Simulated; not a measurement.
# CBrSi₂ (charge −1): what the fields show

Input

```
crystal:
  periodic: [false, false, false]
  atoms:
    - {symbol: C, position_ang: [-1.338814, -1.416917, -0.760843]}
    - {symbol: Br, position_ang: [2.199691, -2.121225, -1.742479]}
    - {symbol: Si, position_ang: [0.113366, -0.613843, -0.269932]}
    - {symbol: Si, position_ang: [-0.720002, -2.632150, -1.826235]}
basis:
  gaussian:
    orbitals: def2-TZVPD
total_charge: -1
hamiltonian:
  xc: {name: PBE0}
output:
  forces: true
  orbitals: {seedname: orbitals}
```

Run with:

```sh
dft run input.yaml --threads 1 --pin off --max-ram 2610MiB --events-out events.jsonl --progress --plain --runs-dir runs
```

Geometry: PBE0-D3(BJ)/def2-SVPD.

The calculation used isolated molecule in a Gaussian basis; Kohn-Sham density functional theory, functional PBE0.

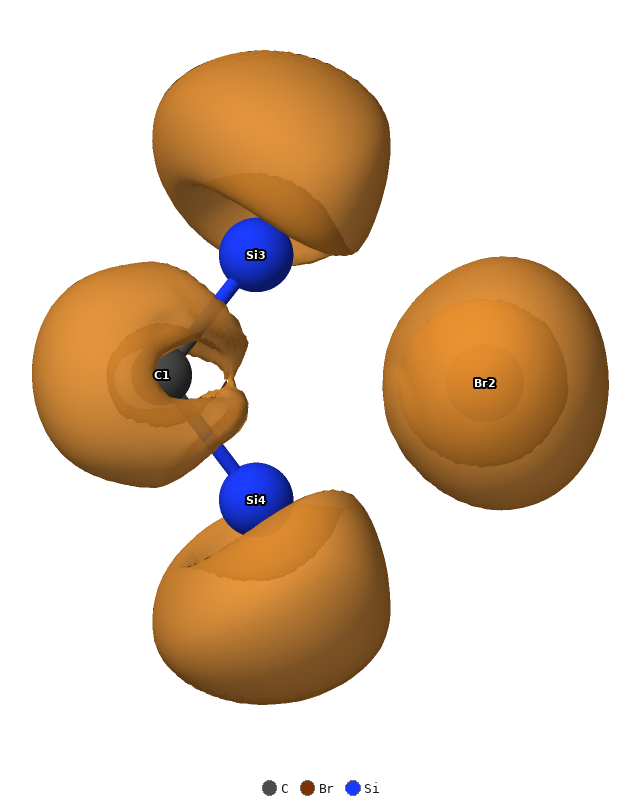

Figure 1. Isosurface of the electron localisation function at 0.75 (orange), seen at a tilt. Only the valence region is drawn (cores and ρ < 0.01 e/Å³ removed).

Question: Describe the localisation domains.

Answer: The surface consists of one region on C in which the atom's valence shell and bonds are merged, two lobes on Si, pointing away from the bonds (lone pairs) and one region wrapped around Br (its valence shell). Along the contacts the grid gives the following. Si4···Br2 (2.97 Å): the ELF peaks at about 0.80 in the valence shell of Br, 1.0 Å from its nucleus, and is about 0.40 at the midpoint. C–Si (1.73 Å): the ELF peaks at about 0.85 between the atoms, as expected for a covalent bond.

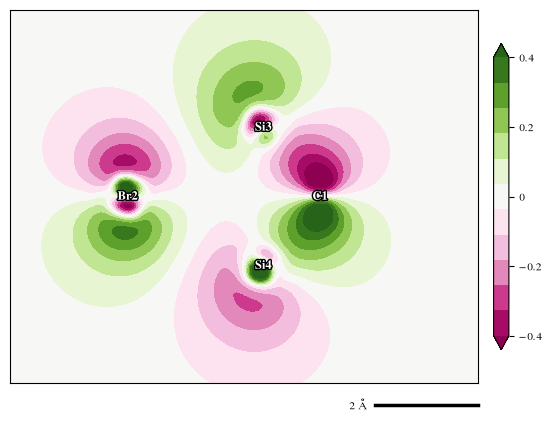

Figure 2. The HOMO on the molecular plane (values in Å⁻³ᐟ²; the overall sign is arbitrary).

Question: Describe this orbital and give its energy.

Answer: By Hirshfeld shares it lies mainly on Br2 (about 30 %), Si3 (about 25 %), Si4 (about 25 %) and C1 (about 20 %); it is symmetric in the molecular plane (an in-plane orbital: σ, lone-pair or in-plane π type). Its energy is −1.74 eV.

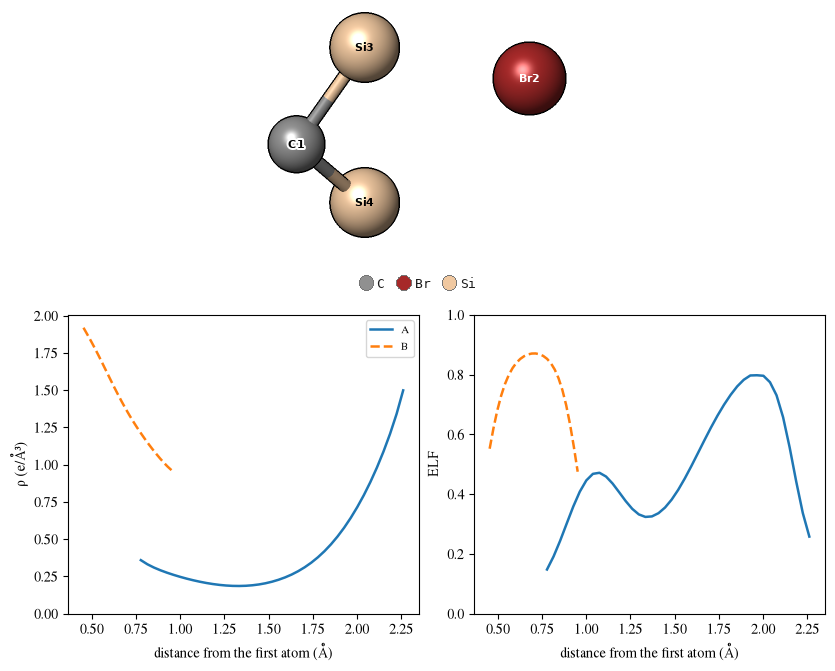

Figure 3. Total electron density and ELF along straight lines between neighbouring atoms. The curves leave out the atomic cores. The structure is drawn too.

Question: Which curve belongs to which contact (C–Si and Si–Br)? The first atom named is at distance zero.

Answer: Curve A: Si4···Br2 (2.97 Å): the density falls to about 0.19 e/Å³ on the way; the ELF peaks at about 0.80 in the valence shell of Br, 1.0 Å from its nucleus, and is about 0.40 at the midpoint. Curve B: C–Si (1.73 Å): the density is about 1.1 e/Å³ at the midpoint; the ELF peaks at about 0.85 between the atoms; localised, covalent bonding.

Time and hardware: the run behind this (4 atoms in its input) took 14 s of wall time on one thread of Arm Neoverse V2. The host was shared, and the program was a development build.
